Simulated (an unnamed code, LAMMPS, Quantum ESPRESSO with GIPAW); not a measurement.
# Separating shift and quadrupolar coupling in 17O MQMAS of a model silicate glass

The model is a silicate glass of 35 atoms, Si11ZnO23, relaxed by DFT; shifts by GIPAW (PBE, against liquid water), field gradients by PAW. The triple-quantum MAS spectrum is simulated at 16.4 T (94.7 MHz, spin 5/2), sheared, with both axes in ppm so that δ_F1 = δ_iso − (10/17) δ_QIS and the centre of gravity δ_F2 = δ_iso + δ_QIS.

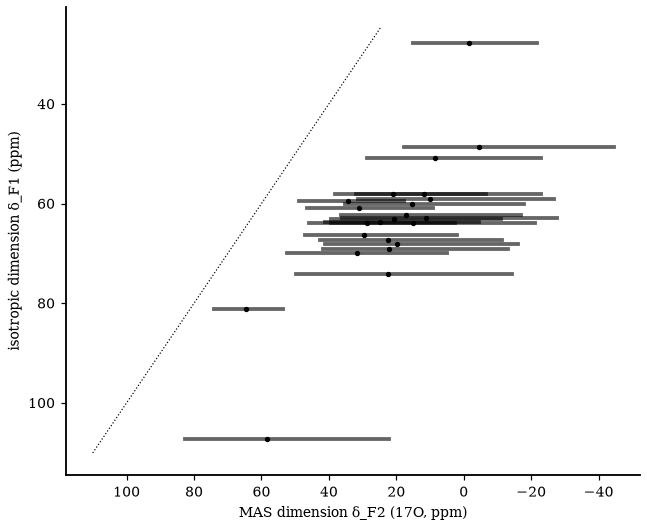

Each bar is the ridge of one atom, or of like atoms, drawn over its width; the dot is its centre of gravity, and the dotted line is δ_F1 = δ_F2.

| ridge | atoms | δ_F1 (ppm) | δ_F2 (ppm) |
| --- | --- | --- | --- |
| 1 | 1 | 107.31 | 58.41 |
| 2 | 1 | 81.15 | 64.72 |
| 3 | 1 | 74.10 | 22.47 |
| 4 | 1 | 69.90 | 31.73 |
| 5 | 1 | 69.10 | 22.20 |
| 6 | 1 | 68.04 | 19.84 |
| 7 | 1 | 67.42 | 22.33 |
| 8 | 1 | 66.38 | 29.61 |
| 9 | 1 | 63.97 | 15.03 |
| 10 | 1 | 63.89 | 28.83 |
| 11 | 1 | 63.67 | 24.71 |
| 12 | 1 | 63.19 | 20.67 |
| 13 | 1 | 62.91 | 11.08 |
| 14 | 1 | 62.35 | 17.02 |
| 15 | 1 | 60.91 | 30.97 |
| 16 | 1 | 60.04 | 15.38 |
| 17 | 1 | 59.51 | 34.41 |
| 18 | 1 | 59.18 | 10.09 |
| 19 | 1 | 58.11 | 21.04 |
| 20 | 1 | 57.99 | 11.75 |
| 21 | 1 | 50.78 | 8.58 |
| 22 | 1 | 48.72 | -4.53 |
| 23 | 1 | 27.78 | -1.59 |

Q: What are the isotropic shift and the quadrupolar product behind each ridge?

δ_iso = (17 δ_F1 + 10 δ_F2) / 27 and δ_QIS = (17/27)(δ_F2 − δ_F1) = −6000 (P_Q/ν0)² ppm, with P_Q = |C_Q| (1 + η²/3)^½.

| ridge | δ_iso (ppm) | P_Q (MHz) | surroundings in the model | mean bond (Å) | bridge angle (°) |
| --- | --- | --- | --- | --- | --- |
| 1 | 89.2 | 6.78 | O on 3 (SiSiSi) | 1.807 | - |
| 2 | 75.1 | 3.93 | non-bridging Si-O | 1.567 | - |
| 3 | 55.0 | 6.97 | bridging Si-O-Si | 1.655 | 128 |
| 4 | 55.8 | 5.99 | bridging Si-O-Si | 1.634 | 127 |
| 5 | 51.7 | 6.64 | bridging Si-O-Si | 1.630 | 150 |
| 6 | 50.2 | 6.73 | bridging Si-O-Si | 1.619 | 167 |
| 7 | 50.7 | 6.51 | bridging Si-O-Si | 1.621 | 157 |
| 8 | 52.8 | 5.88 | bridging Si-O-Si | 1.635 | 142 |
| 9 | 45.8 | 6.79 | bridging Si-O-Si | 1.628 | 145 |
| 10 | 50.9 | 5.74 | bridging Si-O-Si | 1.641 | 130 |
| 11 | 49.2 | 6.05 | bridging Si-O-Si | 1.621 | 142 |
| 12 | 47.4 | 6.33 | bridging Si-O-Si | 1.627 | 154 |
| 13 | 43.7 | 6.98 | bridging Si-O-Si | 1.640 | 142 |
| 14 | 45.6 | 6.53 | bridging Si-O-Si | 1.629 | 155 |
| 15 | 49.8 | 5.31 | bridging Si-O-Si | 1.638 | 124 |
| 16 | 43.5 | 6.48 | bridging Si-O-Si | 1.625 | 148 |
| 17 | 50.2 | 4.86 | non-bridging Si-O | 1.575 | - |
| 18 | 41.0 | 6.80 | bridging Si-O-Si | 1.624 | 151 |
| 19 | 44.4 | 5.91 | bridging Si-O-Si | 1.625 | 140 |
| 20 | 40.9 | 6.60 | bridging Si-O-Si | 1.627 | 151 |
| 21 | 35.2 | 6.30 | bridging Si-O-Si | 1.634 | 137 |
| 22 | 29.0 | 7.08 | bridging Si-O-Si | 1.633 | 161 |
| 23 | 16.9 | 5.26 | non-bridging Si-O | 1.593 | - |

The last columns come from the model and can't be read from the spectrum alone. By surroundings the 17O shifts are O on 3 (SiSiSi): 89.2; non-bridging Si-O: 16.9 to 75.1; bridging Si-O-Si: 29.0 to 55.8 ppm. The shares of structural units belong to this one small cell, cooled at 20 K/ps, and are not those of a real glass. In tests on four oxide crystals this set-up gave field gradients 4 to 9 % above those of a second PAW code at oxygen, and 6 % below at Al in corundum. The response used a single k-point, (¼, ¼, ¼). In tests on three oxide cells of about 25 atoms that left errors of 1 to 3.5 ppm on Si and Al, under 1 ppm on B, Li and H and 5 to 12 ppm on O (r.m.s., against a shifted 2×2×2 mesh); other nuclei were not tested. Spans missed by up to 10 ppm on Si and Al and by tens of ppm on O, so none are given for anions. The reference line of 17O has a scatter of 5.0 ppm.

Measured cost of this study's runs, whether or not they are used above (PBE, ZnSi11O23, 35 atoms), on shared hosts:

| program | run | k-mesh | cutoff | hardware | wall time |
| --- | --- | --- | --- | --- | --- |
| unnamed code | SCF and fields at the nuclei | 2×2×2 | 420 eV | 8 threads of Arm Neoverse V2 | 8.4 s |

Each time is that of one step. Some steps read the files of earlier runs, which need not all be listed here.

[Hosts, paths, dates, database ids (printed as entryN), source tags and the programs' standing remarks are cut or masked in the printed files.]

[Where a shifted k mesh is named, it is that of the shielding runs; field gradients and relaxations by the unnamed code can have run on the unshifted mesh.]

[This study's Quantum ESPRESSO runs used a patched development version (8.0dev).]
